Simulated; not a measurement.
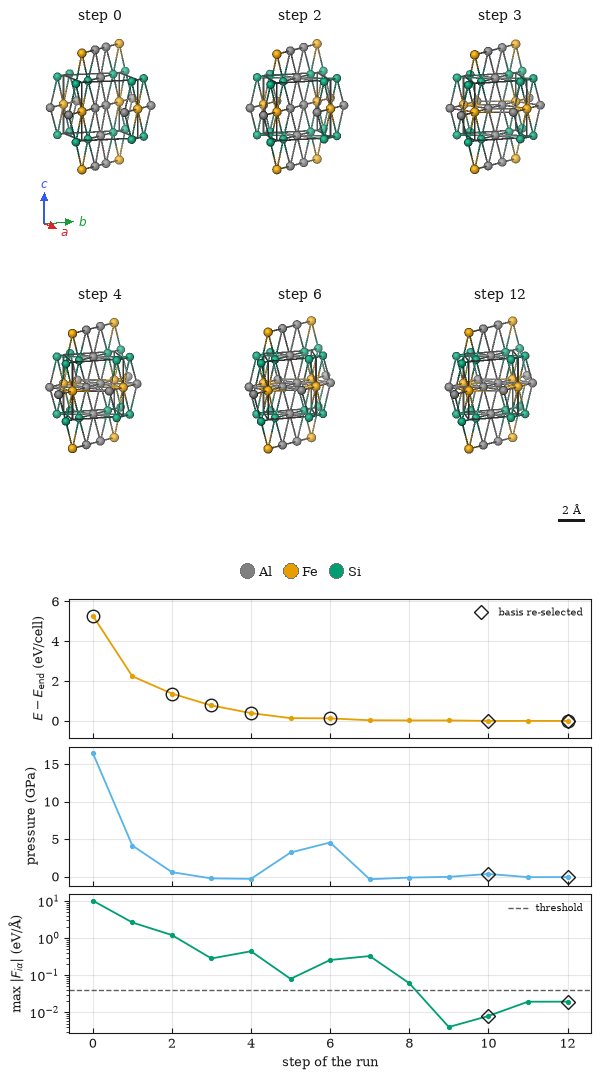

Frames of a relaxation of crystalline Al$_{3}$FeSi$_{2}$ (a generated structure, set up in Cmmm) (coarse preliminary run), marked on the history of the run. The picture is a ball-and-stick view of the cell of the calculation, seen slightly off an axis.

Level of theory: DFT PBE, scalar-relativistic, plane waves, PAW.

Input file:
```yaml
crystal:
  lattice:
    - [3.25576623, -3.3172592, 0.0]
    - [3.25576623, 3.3172592, 0.0]
    - [0.0, 0.0, 4.62253352]
  atoms:
    - { symbol: Al, position: [0.3554928, 0.6445072, 0.5] }
    - { symbol: Al, position: [0.6445072, 0.3554928, 0.5] }
    - { symbol: Al, position: [0.5, 0.5, 0.0] }
    - { symbol: Fe, position: [0.0, 0.0, 0.5], spin: 4.0 }
    - { symbol: Si, position: [0.16176971, 0.83823029, 0.0] }
    - { symbol: Si, position: [0.83823029, 0.16176971, 0.0] }
basis:
  ecutwfc: 420
kpoints:
  mp_grid: { grid: [4, 4, 4] }
hamiltonian:
  xc: pbe
scf:
  occupations: { method: gaussian, width: 0.1 }
  lower_state_search: "off"
output:
  forces: true
  stress: true
  eigenvalues: true
  populations: true
magnetization:
  spin_polarized: true
relax:
  adjacent_minimum: "off"
  f_tol: 0.04
  max_steps: 70
  cell: { stress_tol: 0.4 }
```

Command:
```bash
dft run input.yaml --threads 1 --pin off --max-ram 2560MiB --backend cpu --events-out ev --progress --plain --runs-dir out
```

What happens along the run?

After 10 accepted moves (12 points after the start) the energy has fallen by 5.291 eV per cell of the calculation. The largest force component goes from 10 to 0.019 eV/Å. The pressure goes from 16.52 to −0.07 GPa. At 2 points the geometry stayed and the basis and grid were re-selected for the new cell (energy shift of 23.5 meV per cell of the calculation at most each time). The largest moves relative to the cell, 0.19 Å, are those of Al1 and Al2. Al1 goes along [−1 1 0]. Si and Fe stay in place. The volume changes by −14.0 %, with a = b 4.648 → 4.562 Å (−1.9 %), c 4.623 → 4.618 Å (−0.1 %), γ 91.1° → 116.7°. Among the contacts that change: Al1–Al2 3.544 → 2.703 Å, Al3–Si5 3.428 → 2.705 Å, Al1–Al2 (another image) 1.917 → 2.628 Å, Si5–Si6 3.460 → 2.755 Å. Bond angles that change, for instance: Al3–Al1–Al3 134.9° → 120.7°, Fe4–Si6–Fe4 130.2° → 122.8°, Si5–Fe4–Si5 130.2° → 122.8°. The space group stays Cmmm (No. 65). Cost: 2.2 min on 1 thread of Arm Neoverse V2 (shared host), peak memory 0.41 GiB. From step 0 to 2: Al atoms move most (0.16 Å), volume −3.8 %, energy −3.917 eV per cell of the calculation. From step 2 to 3: Al atoms move most (0.03 Å), volume −4.0 %, energy −0.598 eV per cell of the calculation. From step 3 to 4: Al atoms move most (0.02 Å), volume −3.8 %, energy −0.383 eV per cell of the calculation. From step 4 to 6: Si atoms move most (0.03 Å), volume −7.4 %, energy −0.266 eV per cell of the calculation. From step 6 to 12: Al atoms move most (0.02 Å), volume +4.5 %, energy −0.127 eV per cell of the calculation.

| step | E − E(0), meV/atom | largest force component, eV/Å | pressure, GPa | volume, Å³/atom | note |
| --- | --- | --- | --- | --- | --- |
| 0 | 0.00 | 10.2529 | 16.52 | 16.641 |  |
| 1 | -508.20 | 2.6404 | 4.15 | 16.518 |  |
| 2 | -652.87 | 1.2108 | 0.60 | 16.007 |  |
| 3 | -752.51 | 0.2833 | -0.24 | 15.369 |  |
| 4 | -816.36 | 0.4428 | -0.29 | 14.782 |  |
| 5 | -858.60 | 0.0798 | 3.22 | 14.044 |  |
| 6 | -860.63 | 0.2576 | 4.55 | 13.690 |  |
| 7 | -876.31 | 0.3292 | -0.35 | 14.314 |  |
| 8 | -877.66 | 0.0610 | -0.13 | 14.282 |  |
| 9 | -877.72 | 0.0040 | -0.03 | 14.269 |  |
| 10 | -881.64 | 0.0080 | 0.36 | 14.269 | same geometry, new basis |
| 11 | -881.83 | 0.0194 | -0.07 | 14.309 |  |
| 12 | -881.84 | 0.0194 | -0.07 | 14.309 | same geometry, new basis |
